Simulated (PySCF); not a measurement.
# B2BrH7N2: core binding energies at several levels of theory

How much do the core binding energies of B2BrH7N2 (`Br[BH-]1[NH2+][BH2-][NH2+]1`) depend on the level of theory, and what does each level cost?

Computed with PySCF 2.14.0, with density-fitted response routines of our own, on a single molecule in the gas phase. Atoms count from 0, in the outputs and in this text.

## 1. The molecule as given

12 atoms, charge 0, multiplicity 1; geometry from: GFN2-xTB. The atoms were then displaced at random by about 0.01 Å, so the start is not that level's minimum.

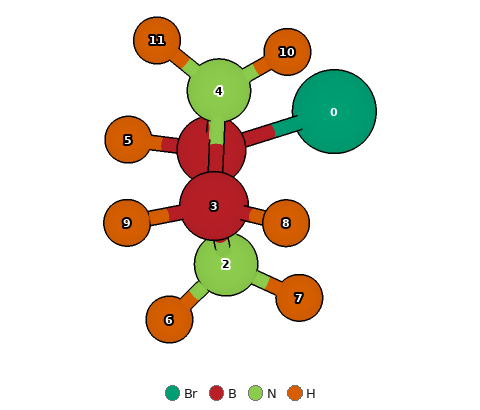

As it starts; bromine teal, boron red, nitrogen green, hydrogen orange, atoms numbered.

## 2. Optimising the geometry at PBE0-D3(BJ)/def2-SVP

Job settings and geometry (Å):

```
{"job": {"xc": "PBE0", "basis": "def2-SVP", "d3": "d3bj", "grid": 1, "shake": 0.01, "kind": "geom"}, "charge": 0, "multiplicity": 1}
Br     2.424010     0.013940    -1.204390
B      1.023630    -0.065030     0.212570
N     -0.012910     1.132050     0.103350
B     -1.127350     0.044140    -0.001540
N     -0.078320    -1.137660    -0.136870
H      1.495870    -0.186260     1.290280
H     -0.035210     1.756530     0.908670
H      0.121200     1.708760    -0.728380
H     -1.815310     0.173700    -0.957500
H     -1.762770    -0.045350     1.028590
H     -0.021060    -1.522130    -1.053660
H     -0.172090    -1.900960     0.529860
```

Run with:

```
> OMP_NUM_THREADS=1 python probes_run.py task.json out
```

One launch serves the whole session: the jobs run in the order shown.

Standard output:

```text
step   0  E = -2736.79432513  max force = 0.021038
step   1  E = -2736.79650950  max force = 0.004336
step   2  E = -2736.79656702  max force = 0.001352
step   3  E = -2736.79657529  max force = 0.000481
step   4  E = -2736.79657597  max force = 0.000434
optimisation converged
```

It took 34 s on 1 thread of Arm Neoverse V1, shared host; peak memory 0.51 GiB.

Along the way:

```csv
step,energy from step 0 (eV),largest force component (eV/Å)
0,0.0000,1.0818
1,-0.0594,0.2230
2,-0.0610,0.0695
3,-0.0612,0.0247
4,-0.0612,0.0223
```

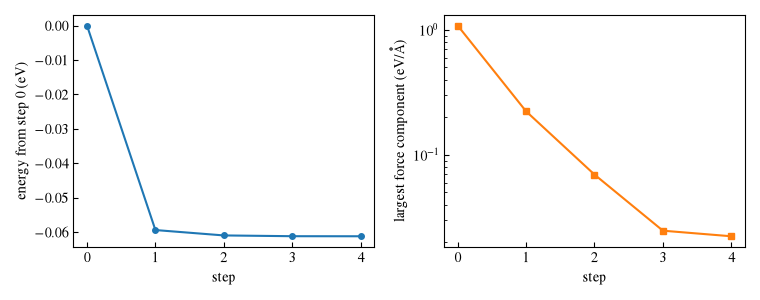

Energy and largest force along the relaxation.

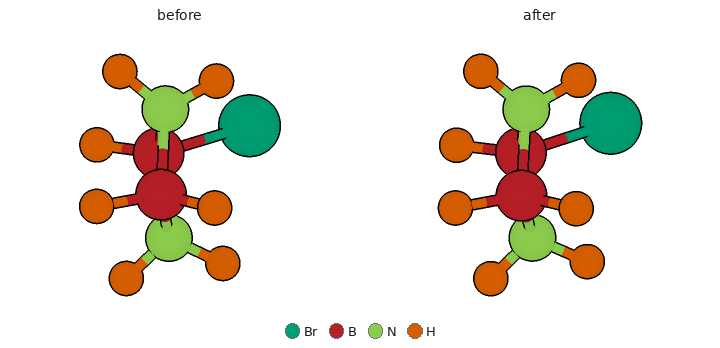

The geometry before (left) and after (right).

Close pairs (by a distance rule), those that changed most:

```csv
bond,before (Å),after (Å),change (Å)
N2–B3,1.561,1.603,+0.042
B3–H8,1.185,1.215,+0.030
B1–H5,1.183,1.210,+0.027
N4–H10,0.996,1.018,+0.022
B3–N4,1.586,1.603,+0.017
B1–N2,1.587,1.577,-0.010
Br0–B1,1.994,2.002,+0.009
N2–H6,1.019,1.016,-0.003
```

The end geometry stands in the next job.

```csv
at the end point,value
point group (found at 0.08 Å tolerance),Cs
"rotational constants (GHz, main isotopes)","7.910, 1.654, 1.488"
dipole moment (D),1.61
```

## 3. Core-electron binding energies: SCAN, X2C

Job settings and geometry (Å):

```
{"job": {"kind": "xps"}, "charge": 0, "multiplicity": 1}
Br     2.383390    -0.188759    -1.388900
B      0.953697    -0.237524     0.012111
N     -0.048372     0.974242    -0.113879
B     -1.222024    -0.116099    -0.170307
N     -0.158788    -1.307095    -0.315446
H      1.400118    -0.357200     1.130126
H     -0.054059     1.611868     0.677634
H      0.066674     1.518300    -0.967168
H     -1.930848     0.005500    -1.149970
H     -1.804453    -0.182503     0.894380
H     -0.087779    -1.701248    -1.251455
H     -0.231401    -2.069565     0.352682
```

Level: delta-SCF UKS SCAN, pcX-2 on the ionised atom, pcseg-1 elsewhere, spin-free X2C.

Standard output:

```text
ground state, core basis on atom 1 (B), 149 functions
  cycle   1  E = -2762.11349247  |g| = 4.12e-01
  cycle   2  E = -2762.10721560  |g| = 4.76e-01
  cycle   3  E = -2762.15936972  |g| = 8.79e-02
  cycle   4  E = -2762.16134323  |g| = 2.21e-02
  cycle   5  E = -2762.16146857  |g| = 6.21e-03
  cycle   6  E = -2762.16148046  |g| = 2.61e-03
  cycle   7  E = -2762.16147880  |g| = 4.47e-04
  E(ground) = -2762.31815808 Eh
hole in B 1s of atom 1
  cycle   1  E = -2754.51495021  |g| = 1.18e+00
  cycle   2  E = -2753.38090839  |g| = 1.86e+00
  cycle   3  E = -2754.86197672  |g| = 3.45e-01
  cycle   4  E = -2754.92032458  |g| = 1.49e-01
  cycle   5  E = -2754.93382140  |g| = 3.65e-02
  cycle   6  E = -2754.93436207  |g| = 1.78e-02
  cycle   7  E = -2754.93450831  |g| = 5.84e-03
  cycle   8  E = -2754.93453563  |g| = 1.95e-03
  cycle   9  E = -2754.93454428  |g| = 1.04e-03
  cycle  10  E = -2754.93454589  |g| = 4.66e-04
  E(ion) = -2755.08917064 Eh   <S^2> = 0.7796   hole on atom = 1.000   binding energy = 196.711 eV
ground state, core basis on atom 2 (N), 149 functions
  cycle   1  E = -2762.17996400  |g| = 7.26e-02
  cycle   2  E = -2762.17994105  |g| = 1.58e-02
  cycle   3  E = -2762.17988036  |g| = 2.11e-02
  cycle   4  E = -2762.18001268  |g| = 1.71e-03
  cycle   5  E = -2762.18001199  |g| = 2.21e-04
  E(ground) = -2762.33233588 Eh
hole in N 1s of atom 2
  cycle   1  E = -2746.55382391  |g| = 1.86e+00
  cycle   2  E = -2744.39501528  |g| = 2.58e+00
  cycle   3  E = -2747.04826333  |g| = 5.66e-01
  cycle   4  E = -2747.20195908  |g| = 2.72e-01
  cycle   5  E = -2747.23977331  |g| = 1.12e-01
  cycle   6  E = -2747.24666806  |g| = 2.71e-02
  cycle   7  E = -2747.24705083  |g| = 9.55e-03
  cycle   8  E = -2747.24708927  |g| = 4.45e-03
  cycle   9  E = -2747.24709785  |g| = 1.43e-03
  cycle  10  E = -2747.24710066  |g| = 3.32e-04
  E(ion) = -2747.39802162 Eh   <S^2> = 0.7648   hole on atom = 1.000   binding energy = 406.383 eV
ground state, core basis on atom 3 (B), 149 functions
  cycle   1  E = -2762.16064086  |g| = 5.03e-02
  cycle   2  E = -2762.16060956  |g| = 2.70e-02
  cycle   3  E = -2762.16075076  |g| = 1.36e-02
  cycle   4  E = -2762.16079840  |g| = 1.67e-03
  cycle   5  E = -2762.16080157  |g| = 4.66e-04
  E(ground) = -2762.31649357 Eh
hole in B 1s of atom 3
  cycle   1  E = -2754.56250306  |g| = 1.17e+00
  cycle   2  E = -2751.19682507  |g| = 2.45e+00
  cycle   3  E = -2754.81383363  |g| = 4.99e-01
  cycle   4  E = -2754.93138089  |g| = 2.95e-01
  cycle   5  E = -2754.96615593  |g| = 1.19e-01
  cycle   6  E = -2754.97282723  |g| = 1.77e-02
  cycle   7  E = -2754.97297895  |g| = 5.20e-03
  cycle   8  E = -2754.97300633  |g| = 2.30e-03
  cycle   9  E = -2754.97301059  |g| = 1.37e-03
  cycle  10  E = -2754.97301324  |g| = 7.70e-04
  cycle  11  E = -2754.97301324  |g| = 2.29e-04
  E(ion) = -2755.12830687 Eh   <S^2> = 0.7725   hole on atom = 1.000   binding energy = 195.601 eV
```

It took 24 s on 1 thread of Arm Neoverse V1, shared host; peak memory 0.52 GiB.

Binding energies by hole, beside the orbital energy of the ground state; the difference holds orbital relaxation and, for a density functional, its self-interaction error:

```csv
hole,stands for,environment,ΔSCF (eV),−ε (eV),⟨S²⟩
B1s on B1,B1,"boron bonded to Br, 2 N, H, in a 4-membered ring",196.71,181.1,0.780
N1s on N2,"N2, N4",donor nitrogen of a Lewis adduct,406.38,387.1,0.765
B1s on B3,B3,"boron bonded to 2 N, 2 H, in a 4-membered ring",195.60,179.8,0.773
```

Each hole run stands for the others of its class of like atoms.

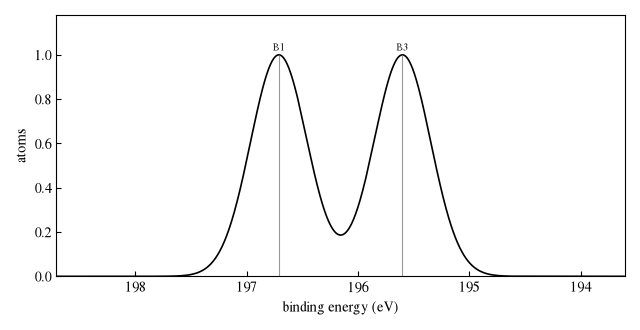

The B1s photoelectron lines, weighted by the number of atoms. Lines are broadened to a width of 0.60 eV (Gaussian).

## 4. X-ray photoelectron lines: B3LYP, X2C

Same as in step 3 but for these lines:

```diff
@@ -1,2 +1,2 @@
-{"job": {"kind": "xps"}, "charge": 0, "multiplicity": 1}
+{"job": {"kind": "xps", "xc": "B3LYP"}, "charge": 0, "multiplicity": 1}
 Br     2.383390    -0.188759    -1.388900
```

Method: delta-SCF UKS B3LYP, pcX-2 on the ionised atom, pcseg-1 elsewhere, spin-free X2C.

Standard output:

```text
ground state, core basis on atom 1 (B), 149 functions
  cycle   1  E = -2762.26629175  |g| = 3.68e-01
  cycle   2  E = -2762.27722778  |g| = 3.55e-01
  cycle   3  E = -2762.30669781  |g| = 6.53e-02
  cycle   4  E = -2762.30759182  |g| = 2.30e-02
  cycle   5  E = -2762.30771512  |g| = 3.62e-03
  cycle   6  E = -2762.30771738  |g| = 1.83e-03
  cycle   7  E = -2762.30771602  |g| = 2.03e-04
  E(ground) = -2762.31148034 Eh
hole in B 1s of atom 1
  cycle   1  E = -2754.64436260  |g| = 1.18e+00
  cycle   2  E = -2753.82578845  |g| = 1.69e+00
  cycle   3  E = -2755.01842136  |g| = 3.04e-01
  cycle   4  E = -2755.06447207  |g| = 1.07e-01
  cycle   5  E = -2755.07120255  |g| = 1.69e-02
  cycle   6  E = -2755.07135192  |g| = 5.76e-03
  cycle   7  E = -2755.07136767  |g| = 2.15e-03
  cycle   8  E = -2755.07137200  |g| = 7.22e-04
  cycle   9  E = -2755.07137291  |g| = 2.60e-04
  E(ion) = -2755.07518108 Eh   <S^2> = 0.7619   hole on atom = 1.000   binding energy = 196.910 eV
ground state, core basis on atom 2 (N), 149 functions
  cycle   1  E = -2762.32135527  |g| = 5.35e-02
  cycle   2  E = -2762.32129505  |g| = 2.51e-02
  cycle   3  E = -2762.32132009  |g| = 2.26e-02
  cycle   4  E = -2762.32141959  |g| = 7.27e-04
  cycle   5  E = -2762.32141910  |g| = 9.83e-05
  E(ground) = -2762.32516560 Eh
hole in N 1s of atom 2
  cycle   1  E = -2746.70455880  |g| = 1.87e+00
  cycle   2  E = -2746.00950927  |g| = 2.10e+00
  cycle   3  E = -2747.33463811  |g| = 3.60e-01
  cycle   4  E = -2747.37627153  |g| = 1.62e-01
  cycle   5  E = -2747.39115590  |g| = 3.86e-02
  cycle   6  E = -2747.39191959  |g| = 7.78e-03
  cycle   7  E = -2747.39195147  |g| = 2.83e-03
  cycle   8  E = -2747.39195656  |g| = 1.27e-03
  cycle   9  E = -2747.39195593  |g| = 3.33e-04
  E(ion) = -2747.39567547 Eh   <S^2> = 0.7586   hole on atom = 1.000   binding energy = 406.252 eV
ground state, core basis on atom 3 (B), 149 functions
  cycle   1  E = -2762.30671374  |g| = 3.78e-02
  cycle   2  E = -2762.30666147  |g| = 2.73e-02
  cycle   3  E = -2762.30678287  |g| = 1.26e-02
  cycle   4  E = -2762.30681561  |g| = 2.10e-03
  cycle   5  E = -2762.30681566  |g| = 2.46e-04
  E(ground) = -2762.31025743 Eh
hole in B 1s of atom 3
  cycle   1  E = -2754.69175059  |g| = 1.18e+00
  cycle   2  E = -2753.34875360  |g| = 1.86e+00
  cycle   3  E = -2755.03748965  |g| = 3.38e-01
  cycle   4  E = -2755.09398974  |g| = 1.72e-01
  cycle   5  E = -2755.10670994  |g| = 6.95e-02
  cycle   6  E = -2755.10899025  |g| = 1.39e-02
  cycle   7  E = -2755.10907560  |g| = 2.93e-03
  cycle   8  E = -2755.10908133  |g| = 1.50e-03
  cycle   9  E = -2755.10908352  |g| = 5.39e-04
  cycle  10  E = -2755.10908444  |g| = 1.44e-04
  E(ion) = -2755.11245366 Eh   <S^2> = 0.7599   hole on atom = 1.000   binding energy = 195.862 eV
```

Wall time 30 s (1 thread of Arm Neoverse V1, shared host); peak memory 0.6 GiB.

Binding energies by hole, beside the orbital energy of the ground state; the difference holds orbital relaxation and, for a density functional, its self-interaction error:

```csv
hole,stands for,environment,ΔSCF (eV),−ε (eV),⟨S²⟩
B1s on B1,B1,"boron bonded to Br, 2 N, H, in a 4-membered ring",196.91,184.8,0.762
N1s on N2,"N2, N4",donor nitrogen of a Lewis adduct,406.25,390.8,0.759
B1s on B3,B3,"boron bonded to 2 N, 2 H, in a 4-membered ring",195.86,183.5,0.760
```

Each hole run stands for the others of its class of like atoms.

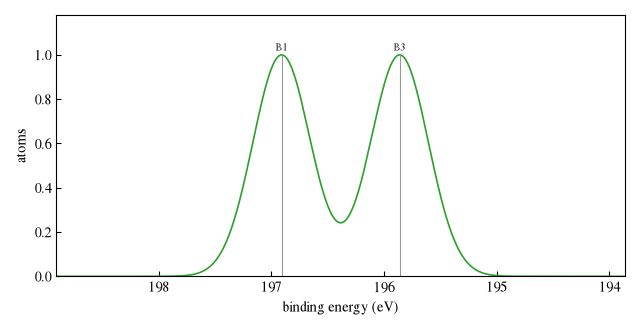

The B1s photoelectron lines, weighted by the number of atoms. Lines are broadened to a width of 0.60 eV (Gaussian).

## 5. Core holes by ΔSCF: PBE0, X2C

Same as in step 4 but for these lines:

```diff
@@ -1,2 +1,2 @@
-{"job": {"kind": "xps", "xc": "B3LYP"}, "charge": 0, "multiplicity": 1}
+{"job": {"kind": "xps", "xc": "PBE0"}, "charge": 0, "multiplicity": 1}
 Br     2.383390    -0.188759    -1.388900
```

With the program's defaults for keys left out, this is: delta-SCF UKS PBE0, pcX-2 on the ionised atom, pcseg-1 elsewhere, spin-free X2C.

Standard output:

```text
ground state, core basis on atom 1 (B), 149 functions
  cycle   1  E = -2761.73184847  |g| = 3.26e-01
  cycle   2  E = -2761.74936145  |g| = 2.58e-01
  cycle   3  E = -2761.76592260  |g| = 4.55e-02
  cycle   4  E = -2761.76631829  |g| = 2.08e-02
  cycle   5  E = -2761.76641266  |g| = 2.80e-03
  cycle   6  E = -2761.76641541  |g| = 1.36e-03
  cycle   7  E = -2761.76641849  |g| = 1.84e-04
  E(ground) = -2761.76937090 Eh
hole in B 1s of atom 1
  cycle   1  E = -2754.12869439  |g| = 1.19e+00
  cycle   2  E = -2753.49702077  |g| = 1.55e+00
  cycle   3  E = -2754.50433009  |g| = 2.94e-01
  cycle   4  E = -2754.54880085  |g| = 8.68e-02
  cycle   5  E = -2754.55320847  |g| = 1.34e-02
  cycle   6  E = -2754.55331295  |g| = 3.65e-03
  cycle   7  E = -2754.55332483  |g| = 2.15e-03
  cycle   8  E = -2754.55332781  |g| = 8.99e-04
  cycle   9  E = -2754.55333129  |g| = 2.51e-04
  E(ion) = -2754.55632627 Eh   <S^2> = 0.7682   hole on atom = 1.000   binding energy = 196.277 eV
ground state, core basis on atom 2 (N), 149 functions
  cycle   1  E = -2761.78063614  |g| = 7.27e-02
  cycle   2  E = -2761.78060886  |g| = 2.01e-02
  cycle   3  E = -2761.78058563  |g| = 2.29e-02
  cycle   4  E = -2761.78068553  |g| = 5.17e-04
  cycle   5  E = -2761.78068761  |g| = 1.19e-04
  E(ground) = -2761.78356189 Eh
hole in N 1s of atom 2
  cycle   1  E = -2746.17754412  |g| = 1.87e+00
  cycle   2  E = -2745.70463650  |g| = 1.94e+00
  cycle   3  E = -2746.82293666  |g| = 3.24e-01
  cycle   4  E = -2746.85760923  |g| = 1.23e-01
  cycle   5  E = -2746.86593470  |g| = 2.86e-02
  cycle   6  E = -2746.86636347  |g| = 4.95e-03
  cycle   7  E = -2746.86637896  |g| = 2.31e-03
  cycle   8  E = -2746.86638105  |g| = 1.05e-03
  cycle   9  E = -2746.86638250  |g| = 3.11e-04
  E(ion) = -2746.86927500 Eh   <S^2> = 0.7606   hole on atom = 1.000   binding energy = 405.838 eV
ground state, core basis on atom 3 (B), 149 functions
  cycle   1  E = -2761.76469733  |g| = 5.03e-02
  cycle   2  E = -2761.76463388  |g| = 3.03e-02
  cycle   3  E = -2761.76476352  |g| = 1.70e-02
  cycle   4  E = -2761.76482235  |g| = 1.76e-03
  cycle   5  E = -2761.76482398  |g| = 1.84e-04
  E(ground) = -2761.76749816 Eh
hole in B 1s of atom 3
  cycle   1  E = -2754.17687104  |g| = 1.18e+00
  cycle   2  E = -2753.41525627  |g| = 1.56e+00
  cycle   3  E = -2754.54283518  |g| = 2.86e-01
  cycle   4  E = -2754.58658335  |g| = 1.03e-01
  cycle   5  E = -2754.59138040  |g| = 4.54e-02
  cycle   6  E = -2754.59244502  |g| = 1.07e-02
  cycle   7  E = -2754.59250220  |g| = 2.72e-03
  cycle   8  E = -2754.59250850  |g| = 1.38e-03
  cycle   9  E = -2754.59250985  |g| = 5.31e-04
  cycle  10  E = -2754.59251096  |g| = 1.37e-04
  E(ion) = -2754.59513676 Eh   <S^2> = 0.7648   hole on atom = 1.000   binding energy = 195.170 eV
```

Wall time 29 s (1 thread of Arm Neoverse V1, shared host); peak memory 0.6 GiB.

The holes in one table. −ε is the ground-state orbital energy:

```csv
hole,stands for,environment,ΔSCF (eV),−ε (eV),⟨S²⟩
B1s on B1,B1,"boron bonded to Br, 2 N, H, in a 4-membered ring",196.28,185.7,0.768
N1s on N2,"N2, N4",donor nitrogen of a Lewis adduct,405.84,392.7,0.761
B1s on B3,B3,"boron bonded to 2 N, 2 H, in a 4-membered ring",195.17,184.4,0.765
```

Each hole run stands for the others of its class of like atoms.

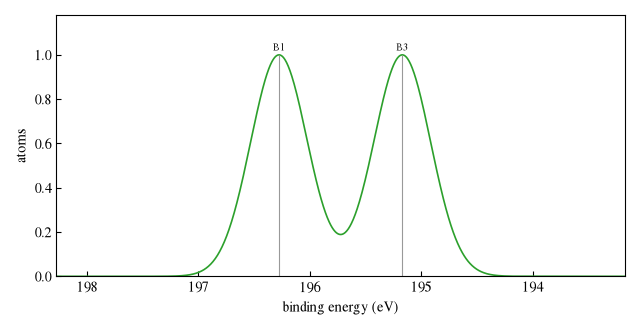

The B1s photoelectron lines, weighted by the number of atoms. Lines are broadened to a width of 0.60 eV (Gaussian).

## 6. Core-electron binding energies: PBE, X2C

Same as in step 5 but for these lines:

```diff
@@ -1,2 +1,2 @@
-{"job": {"kind": "xps", "xc": "PBE0"}, "charge": 0, "multiplicity": 1}
+{"job": {"kind": "xps", "xc": "PBE"}, "charge": 0, "multiplicity": 1}
 Br     2.383390    -0.188759    -1.388900
```

Method: delta-SCF UKS PBE, pcX-2 on the ionised atom, pcseg-1 elsewhere, spin-free X2C.

Standard output:

```text
ground state, core basis on atom 1 (B), 149 functions
  cycle   1  E = -2761.60120844  |g| = 4.25e-01
  cycle   2  E = -2761.57643206  |g| = 5.64e-01
  cycle   3  E = -2761.65395672  |g| = 1.09e-01
  cycle   4  E = -2761.65696912  |g| = 2.73e-02
  cycle   5  E = -2761.65715059  |g| = 4.98e-03
  cycle   6  E = -2761.65715423  |g| = 2.25e-03
  cycle   7  E = -2761.65715789  |g| = 4.14e-04
  E(ground) = -2761.66126470 Eh
hole in B 1s of atom 1
  cycle   1  E = -2754.03371887  |g| = 1.19e+00
  cycle   2  E = -2752.42587934  |g| = 2.12e+00
  cycle   3  E = -2754.37343767  |g| = 3.76e-01
  cycle   4  E = -2754.42854275  |g| = 2.26e-01
  cycle   5  E = -2754.45918912  |g| = 6.95e-02
  cycle   6  E = -2754.46120936  |g| = 2.18e-02
  cycle   7  E = -2754.46140893  |g| = 3.32e-03
  cycle   8  E = -2754.46141561  |g| = 7.10e-04
  cycle   9  E = -2754.46141521  |g| = 2.72e-04
  E(ion) = -2754.46558611 Eh   <S^2> = 0.7649   hole on atom = 1.000   binding energy = 195.804 eV
ground state, core basis on atom 2 (N), 149 functions
  cycle   1  E = -2761.67111177  |g| = 9.12e-02
  cycle   2  E = -2761.67093320  |g| = 3.66e-02
  cycle   3  E = -2761.67070940  |g| = 4.96e-02
  cycle   4  E = -2761.67119612  |g| = 1.72e-03
  cycle   5  E = -2761.67119811  |g| = 3.78e-04
  E(ground) = -2761.67520848 Eh
hole in N 1s of atom 2
  cycle   1  E = -2746.08117352  |g| = 1.88e+00
  cycle   2  E = -2740.81301224  |g| = 3.34e+00
  cycle   3  E = -2746.42986831  |g| = 6.84e-01
  cycle   4  E = -2746.67795082  |g| = 3.91e-01
  cycle   5  E = -2746.75549795  |g| = 1.59e-01
  cycle   6  E = -2746.76961340  |g| = 4.79e-02
  cycle   7  E = -2746.77085707  |g| = 1.44e-02
  cycle   8  E = -2746.77093069  |g| = 5.79e-03
  cycle   9  E = -2746.77094363  |g| = 8.74e-04
  cycle  10  E = -2746.77094681  |g| = 1.95e-04
  E(ion) = -2746.77496235 Eh   <S^2> = 0.7586   hole on atom = 1.000   binding energy = 405.456 eV
ground state, core basis on atom 3 (B), 149 functions
  cycle   1  E = -2761.65601078  |g| = 6.00e-02
  cycle   2  E = -2761.65581039  |g| = 3.94e-02
  cycle   3  E = -2761.65591980  |g| = 3.18e-02
  cycle   4  E = -2761.65612916  |g| = 3.82e-03
  cycle   5  E = -2761.65613222  |g| = 5.82e-04
  cycle   6  E = -2761.65613353  |g| = 1.70e-04
  E(ground) = -2761.65986696 Eh
hole in B 1s of atom 3
  cycle   1  E = -2754.07962465  |g| = 1.19e+00
  cycle   2  E = -2748.40719789  |g| = 3.00e+00
  cycle   3  E = -2754.26455367  |g| = 6.29e-01
  cycle   4  E = -2754.41628950  |g| = 4.27e-01
  cycle   5  E = -2754.48780753  |g| = 1.50e-01
  cycle   6  E = -2754.49858489  |g| = 2.52e-02
  cycle   7  E = -2754.49885994  |g| = 6.96e-03
  cycle   8  E = -2754.49888480  |g| = 3.79e-03
  cycle   9  E = -2754.49889611  |g| = 5.58e-04
  cycle  10  E = -2754.49889529  |g| = 1.58e-04
  E(ion) = -2754.50255043 Eh   <S^2> = 0.7628   hole on atom = 1.000   binding energy = 194.761 eV
```

It took 15 s on 1 thread of Arm Neoverse V1, shared host; peak memory 0.52 GiB.

Binding energies by hole, beside the orbital energy of the ground state; the difference holds orbital relaxation and, for a density functional, its self-interaction error:

```csv
hole,stands for,environment,ΔSCF (eV),−ε (eV),⟨S²⟩
B1s on B1,B1,"boron bonded to Br, 2 N, H, in a 4-membered ring",195.80,178.1,0.765
N1s on N2,"N2, N4",donor nitrogen of a Lewis adduct,405.46,381.8,0.759
B1s on B3,B3,"boron bonded to 2 N, 2 H, in a 4-membered ring",194.76,176.8,0.763
```

Each hole run stands for the others of its class of like atoms.

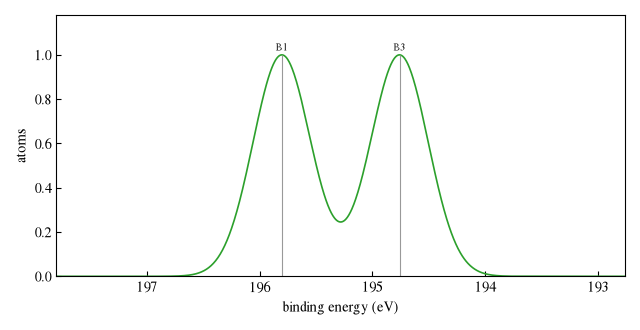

The B1s photoelectron lines, weighted by the number of atoms. Lines are broadened to a width of 0.60 eV (Gaussian).

[end of part 1 of 2]
